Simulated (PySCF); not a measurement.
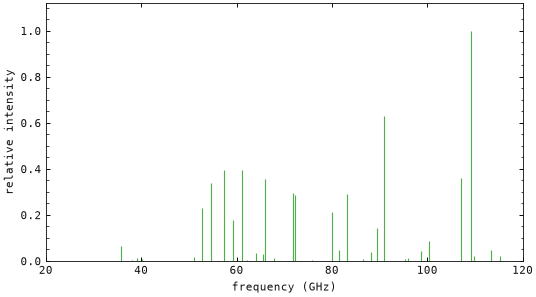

Simulated rotational absorption lines between 20 and 120 GHz at 12 K: rigid rotor with the equilibrium constants and dipole of one optimised conformer (PBE0-D3(BJ)/def2-SVP, PySCF 2.14.0), commonest isotopes; no centrifugal distortion, hyperfine structure, internal rotation or nuclear-spin weights; lines within 1 MHz of each other are summed.

Question: Which molecule gives this spectrum?
A. C₄H₄O (furan), SMILES c1ccoc1
B. OF₂, SMILES FOF
C. CH₃BO (CH2BOH), SMILES C=BO

Answer: Option B. Rotational constants A, B, C = 62.31, 11.26, 9.536 GHz, |μa|, |μb|, |μc| = 0.00, 0.22, 0.00 D.

Known limits of this run: coarse grid, loose stop and no frequency check, small forces are noise and the end may be a saddle.

Timing: 3 timed runs behind this (PBE0-D3(BJ)/def2-SVP geometry optimisation; inputs of 3 to 9 atoms) took 3.3 to 22 s of wall time each, on one thread (processor not recorded).
